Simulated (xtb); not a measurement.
## C5H4: property calculation

System: C5H4.
Method: GFN2-xTB, GBSA solvent n-hexane (xtb 6.7.1).

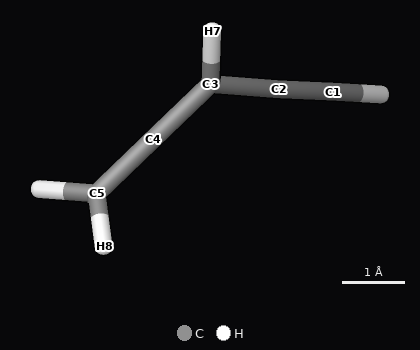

*The structure (stick view, seen at a tilt; atoms are numbered from 1 in the order of the input).*

Bond lengths as drawn: C–C 1.20 to 1.55 Å and C–H 1.05 to 1.08 Å.

The input (in.coord):
```
$coord angs
    -0.1359780     2.3916380    -1.2759790  C
     0.2554820     1.3389580    -0.8523090  C
     0.7990400    -0.0119400    -0.3087400  C
     0.0866900    -0.8230000     0.4253300  C
    -0.6212400    -1.6219700     1.1520100  C
    -0.4880880     3.3023080    -1.6584690  H
     1.8211800    -0.2557800    -0.5750000  H
    -1.2295100    -2.3997300     0.7164800  H
    -0.6358200    -1.5520400     2.2284100  H
$end
```

Machine: 1 thread of Intel Xeon (Sapphire Rapids), 256 GiB of memory available, shared host.

Command:
```bash
xtb in.coord --ceh --wbo --acc 0.3 --gbsa n-hexane bar1M -P 1 | tee run.log
```

Output:
```
* xtb version 6.7.1
   ID    Z sym.   atoms
    1    6 C      1-5
    2    1 H      6-9

           -------------------------------------------------
          |                Calculation Setup                |
           -------------------------------------------------

          program call               : xtb in.coord --ceh --wbo --acc 0.3 --gbsa n-hexane bar1M -P 1
          coordinate file            : in.coord
          omp threads                :                     1

------------------------------------
 Calculation of CEH charges
 CEH charges written to ceh.charges
------------------------------------

           -------------------------------------------------
          |                 G F N 2 - x T B                 |
           -------------------------------------------------

      * Hamiltonian:
        H0-scaling (s, p, d)           1.850000    2.230000    2.230000
        zeta-weighting                 0.500000
      * Dispersion:
        s8                             2.700000
        a1                             0.520000
        a2                             5.000000
        s9                             5.000000
      * Repulsion:
        kExp                           1.500000    1.000000
        rExp                           1.000000
      * Coulomb:
        alpha                          2.000000
        third order                    shell-resolved
        anisotropic                    true
        a3                             3.000000
        a5                             4.000000
        cn-shift                       1.200000
        cn-exp                         4.000000
        max-rad                        5.000000

      * Solvation model:               GBSA
        Solvent                        n-hexane
        Parameter file                 internal GFN2-xTB/GBSA
        Dielectric constant                1.8800E+00
        Reference state                gsolv [1 bar gas/1 M solution]
        Free energy shift                  7.7225E-03 Eh       4.8460E+00 kcal/mol
        Temperature                        2.9815E+02 K
        Density                            6.6000E-01 kg/L
        Solvent mass                       8.6180E+01 g/mol
        Interaction kernel             Still
        Born radius scaling (c1)           1.3505E+00
        Born radii integrator          GBOBC
        Born offset                        0.0000E+00 a0       0.0000E+00 AA
        H-bond correction              false
        Ion screening                  false
        Surface tension                    1.0000E-05 Eh       1.5569E+01 dyn/cm
        Grid points                               230 per atom

          ...................................................
          :                      SETUP                      :
          :.................................................:
          :  # basis functions                  24          :
          :  # atomic orbitals                  24          :
          :  # shells                           14          :
          :  # electrons                        24          :
          :  max. iterations                   250          :
          :  Hamiltonian                  GFN2-xTB          :
          :  restarted?                      false          :
          :  GBSA solvation                   true          :
          :  PC potential                    false          :
          :  electronic temp.          300.0000000     K    :
          :  accuracy                    0.3000000          :
          :  -> integral cutoff          0.3022879E+02      :
          :  -> integral neglect         0.3000000E-08      :
          :  -> SCF convergence          0.3000000E-06 Eh   :
          :  -> wf. convergence          0.3000000E-04 e    :
          :  Broyden damping             0.4000000          :
          :  net charge                          0          :
          :  unpaired electrons                  0          :
          ...................................................

 iter      E             dE          RMSdq      gap      omega  full diag
   1    -12.8879433 -0.128879E+02  0.736E+00    4.77       0.0  T
   2    -12.8948546 -0.691133E-02  0.453E+00    4.60       1.0  T
   3    -12.8562269  0.386277E-01  0.265E+00    4.84       1.0  T
   4    -12.9040190 -0.477921E-01  0.232E-01    4.60       1.0  T
   5    -12.9041529 -0.133860E-03  0.115E-01    4.61       1.0  T
   6    -12.9042178 -0.649080E-04  0.393E-02    4.60       1.0  T
   7    -12.9042173  0.504188E-06  0.287E-02    4.60       1.2  T
   8    -12.9042207 -0.349283E-05  0.111E-02    4.61       3.0  T
   9    -12.9042212 -0.447741E-06  0.992E-04    4.61      33.6  T
  10    -12.9042212 -0.669770E-09  0.463E-04    4.61      72.1  T
  11    -12.9042212 -0.387928E-09  0.797E-05    4.61     418.1  T
  12    -12.9042212 -0.394351E-11  0.143E-05    4.61    2328.3  T

   *** convergence criteria satisfied after 12 iterations ***

         #    Occupation            Energy/Eh            Energy/eV
      -------------------------------------------------------------
         1        2.0000           -0.6223632             -16.9354
       ...           ...                  ...                  ...
         6        2.0000           -0.4953452             -13.4790
         7        2.0000           -0.4881789             -13.2840
         8        2.0000           -0.4745962             -12.9144
         9        2.0000           -0.4351721             -11.8416
        10        2.0000           -0.4125939             -11.2273
        11        2.0000           -0.4038181             -10.9885
        12        2.0000           -0.3851372             -10.4801 (HOMO)
        13                         -0.2159042              -5.8751 (LUMO)
        14                         -0.2025934              -5.5128
        15                         -0.1508023              -4.1035
        16                         -0.1141228              -3.1054
        17                         -0.0021259              -0.0578
       ...                                ...                  ...
        24                          1.3669178              37.1957
      -------------------------------------------------------------
                  HL-Gap            0.1692330 Eh            4.6051 eV
             Fermi-level           -0.3005207 Eh           -8.1776 eV

 SCC (total)                   0 d,  0 h,  0 min,  0.005 sec
 SCC setup                      ...        0 min,  0.000 sec (  4.640%)
 Dispersion                     ...        0 min,  0.000 sec (  0.943%)
 classical contributions        ...        0 min,  0.000 sec (  0.213%)
 integral evaluation            ...        0 min,  0.001 sec ( 13.082%)
 iterations                     ...        0 min,  0.003 sec ( 51.815%)
 molecular gradient             ...        0 min,  0.001 sec ( 26.879%)
 printout                       ...        0 min,  0.000 sec (  2.145%)

         :::::::::::::::::::::::::::::::::::::::::::::::::::::
         ::                     SUMMARY                     ::
         :::::::::::::::::::::::::::::::::::::::::::::::::::::
         :: total energy             -12.583957331449 Eh    ::
         :: total w/o Gsasa/hb       -12.579927031599 Eh    ::
         :: gradient norm              0.086941381763 Eh/a0 ::
         :: HOMO-LUMO gap              4.605065457272 eV    ::
         ::.................................................::
         :: SCC energy               -12.904222195114 Eh    ::
         :: -> isotropic ES            0.002506766111 Eh    ::
         :: -> anisotropic ES          0.000096868959 Eh    ::
         :: -> anisotropic XC          0.019115859206 Eh    ::
         :: -> dispersion             -0.004256896043 Eh    ::
         :: -> Gsolv                  -0.004299135852 Eh    ::
         ::    -> Gelec               -0.000268836003 Eh    ::
         ::    -> Gsasa               -0.011752834653 Eh    ::
         ::    -> Ghb                  0.000000000000 Eh    ::
         ::    -> Gshift               0.007722534804 Eh    ::
         :: repulsion energy           0.320264863665 Eh    ::
         :: add. restraining           0.000000000000 Eh    ::
         :: total charge              -0.000000000000 e     ::
         :::::::::::::::::::::::::::::::::::::::::::::::::::::

           -------------------------------------------------
          |                Property Printout                |
           -------------------------------------------------

    * Orbital Energies and Occupations

         #    Occupation            Energy/Eh            Energy/eV
      -------------------------------------------------------------
         1        2.0000           -0.6223632             -16.9354
         2        2.0000           -0.6044505             -16.4479
         3        2.0000           -0.5934264             -16.1480
         4        2.0000           -0.5379264             -14.6377
         5        2.0000           -0.5151079             -14.0168
         6        2.0000           -0.4953452             -13.4790
         7        2.0000           -0.4881789             -13.2840
         8        2.0000           -0.4745962             -12.9144
         9        2.0000           -0.4351721             -11.8416
        10        2.0000           -0.4125939             -11.2273
        11        2.0000           -0.4038181             -10.9885
        12        2.0000           -0.3851372             -10.4801 (HOMO)
        13                         -0.2159042              -5.8751 (LUMO)
        14                         -0.2025934              -5.5128
        15                         -0.1508023              -4.1035
        16                         -0.1141228              -3.1054
        17                         -0.0021259              -0.0578
        18                          0.1439515               3.9171
        19                          0.2269609               6.1759
        20                          0.3011127               8.1937
        21                          0.3199201               8.7055
        22                          0.3977968              10.8246
        23                          1.0704208              29.1276
        24                          1.3669178              37.1957
      -------------------------------------------------------------
                  HL-Gap            0.1692330 Eh            4.6051 eV
             Fermi-level           -0.3005207 Eh           -8.1776 eV

     #   Z          covCN         q      C6AA      α(0)
     1   6 C        1.909    -0.104    33.984     9.415
     2   6 C        1.956    -0.026    31.759     9.101
     3   6 C        2.879    -0.028    28.704     8.783
     4   6 C        1.965    -0.002    31.122     9.009
     5   6 C        2.833    -0.097    30.417     9.038
     6   1 H        0.928     0.078     2.004     2.214
     7   1 H        0.925     0.059     2.210     2.325
     8   1 H        0.926     0.060     2.201     2.320
     9   1 H        0.926     0.060     2.200     2.319

 Mol. C6AA /au·bohr⁶  :       1141.118533
 Mol. C8AA /au·bohr⁸  :      29076.006341
 Mol. α(0) /au        :         54.523421

Wiberg/Mayer (AO) data.
largest (>0.10) Wiberg bond orders for each atom

 ---------------------------------------------------------------------------
     #   Z sym  total        # sym  WBO       # sym  WBO       # sym  WBO
 ---------------------------------------------------------------------------
     1   6 C    3.963 --     2 C    2.891     6 H    0.967
     2   6 C    3.968 --     1 C    2.891     3 C    1.015
     3   6 C    3.978 --     4 C    1.894     2 C    1.015     7 H    0.934
     4   6 C    3.978 --     5 C    1.989     3 C    1.894
     5   6 C    3.986 --     4 C    1.989     9 H    0.942     8 H    0.942
     6   1 H    0.991 --     1 C    0.967
     7   1 H    0.997 --     3 C    0.934
     8   1 H    0.991 --     5 C    0.942
     9   1 H    0.991 --     5 C    0.942
 ---------------------------------------------------------------------------

Topologies differ in total number of bonds
Writing topology from bond orders to xtbtopo.mol

molecular dipole:
                 x           y           z       tot (Debye)
 q only:        0.005      -0.227       0.123
   full:       -0.006      -0.226       0.125       0.657
molecular quadrupole (traceless):
                xx          xy          yy          xz          yz          zz
 q only:       -0.259       0.061       0.667      -0.391      -1.065      -0.408
  q+dip:       -1.702      -0.313       3.388      -0.912      -4.277      -1.685
   full:       -0.847      -0.200       1.782      -0.520      -2.314      -0.935

           -------------------------------------------------
          | TOTAL ENERGY              -12.583957331449 Eh   |
          | GRADIENT NORM               0.086941381763 Eh/α |
          | HOMO-LUMO GAP               4.605065457272 eV   |
           -------------------------------------------------

------------------------------------------------------------------------
------------------------------------------------------------------------
 total:
 *  cpu-time:     0 d,  0 h,  0 min,  0.017 sec
 * ratio c/w:     1.000 speedup
 SCF:
 *  cpu-time:     0 d,  0 h,  0 min,  0.005 sec
 * ratio c/w:     1.000 speedup
```

Standard error:
```
normal termination of xtb
```

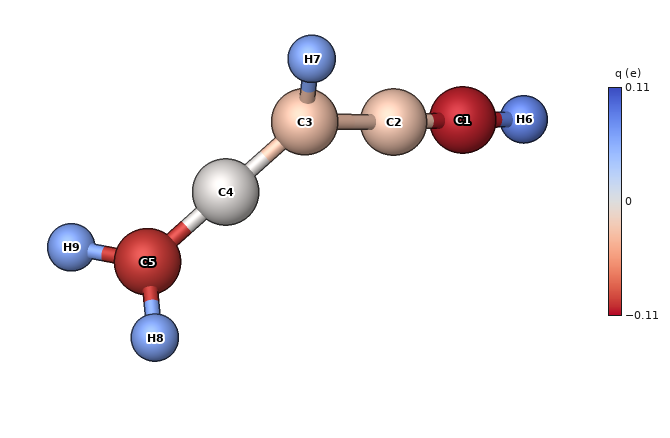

*Mulliken charges, as the colour of each atom (ball-and-stick view, seen at a tilt; atoms are numbered from 1 in the order of the input).*

By element: C −0.10 to 0.00 and H +0.06 to +0.08 e.

Results in brief:

| quantity | value |
| --- | --- |
| outcome | converged |
| electrons treated | 24 |
| total energy | −12.583957 hartree |
| dispersion energy | −0.004257 hartree |
| solvation energy | −0.004299 hartree |
| basis functions | 24 |
| HOMO | −10.48 eV |
| LUMO | −5.88 eV |
| dipole moment | 0.66 D |
| peak memory | 0.068 GiB |

Notes:

Settings chosen away from the usual ones: method = gfn2-xtb; task = ceh; x = {"accuracy": 0.3}; geo = {"stretch": [2, 1, 1.1]}; partner = stretched; sm = GBSA; solvent = n-hexane.
